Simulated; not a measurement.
**Run report: GeF, single-point calculation**

GeF, multiplicity 2, computed with MP2/def2-SVP, UHF.

The geometry was optimised with r2SCAN/def2-SVP.

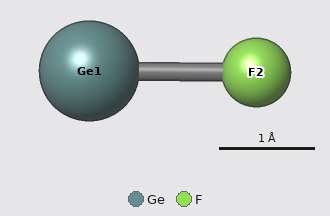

Fig. 1: The input geometry (ball-and-stick view, seen at a tilt; atoms are numbered from 1 in the order of the input). Sticks mark near contacts.

**The input**
```yaml
basis:
  gaussian: {orbitals: def2-SVP}
crystal:
  periodic: [false, false, false]
  atoms:
    - {symbol: Ge, position_ang: [1.440458, -0.614313, -1.395787]}
    - {symbol: F, position_ang: [0.968642, -1.986987, -0.402813]}
correlation: {method: mp2, frozen_orbitals: {F: 1, Ge: 9}}
magnetization: {spin_polarized: true, initial_magnetization: 1}
```

Hardware: 1 thread of Arm Neoverse V1, 24 GiB of memory available, shared host.

Launch command:
```bash
dft run molecule.yaml --threads 1 --pin off --max-ram 3480MiB --events-out events.jsonl --progress --plain --runs-dir runs
```

**Log**
```
Functional definition: HF
  name "HF"
  exchange = exact_x
  correlation = 0
444 factors; integrals over basis functions are off by at most 8.5e-4 eV
mean field evaluation 1: about -59168.5330 eV, gradient 1.9e1 eV
mean field evaluation 2: about -59168.5433 eV, gradient 1.9e1 eV
mean field evaluation 4: about -59170.0530 eV, gradient 1.3e0 eV
mean field evaluation 8: about -59170.0832 eV, gradient 1.2e-1 eV
mean field evaluation 16: about -59170.0834 eV, gradient 2.5e-6 eV
mean field evaluation 32: about -59170.0834 eV, gradient 2.5e-6 eV
mean field -59170.08343831 eV, -2174.4604594349 hartree, gradient 2.5e-6 eV, S^2 0.763952; 2 other end points of the search recorded, 0 dependent functions left out
10 core orbitals not correlated: weight in the atoms' cores, before any rotation towards them, 1.000 or more for the frozen orbitals, at most 0.000 for the correlated occupied ones
reference -59170.08343831 eV, -2174.4604594349 hartree; 11, 10 occupied and 25, 26 virtual orbitals, 444 factors
second order -10.20766846 eV of doubles, -0.00000000 eV of singles
Total energy: -59180.29110677 eV, -2174.8355843319 hartree
```

**Results in brief**

```json
{"quantity": "outcome", "value": "converged"}
{"quantity": "total energy", "value": "−2174.835584 hartree"}
{"quantity": "SCF energy", "value": "−2174.460459 hartree"}
{"quantity": "MP2 energy", "value": "−2174.835584 hartree"}
{"quantity": "correlation energy", "value": "−0.375125 hartree"}
{"quantity": "basis functions", "value": "46"}
{"quantity": "⟨S²⟩", "value": "0.764"}
{"quantity": "SCF solution under orbital rotations", "value": "stable"}
{"quantity": "wall time", "value": "0.73 s"}
{"quantity": "peak memory", "value": "0.085 GiB"}
```
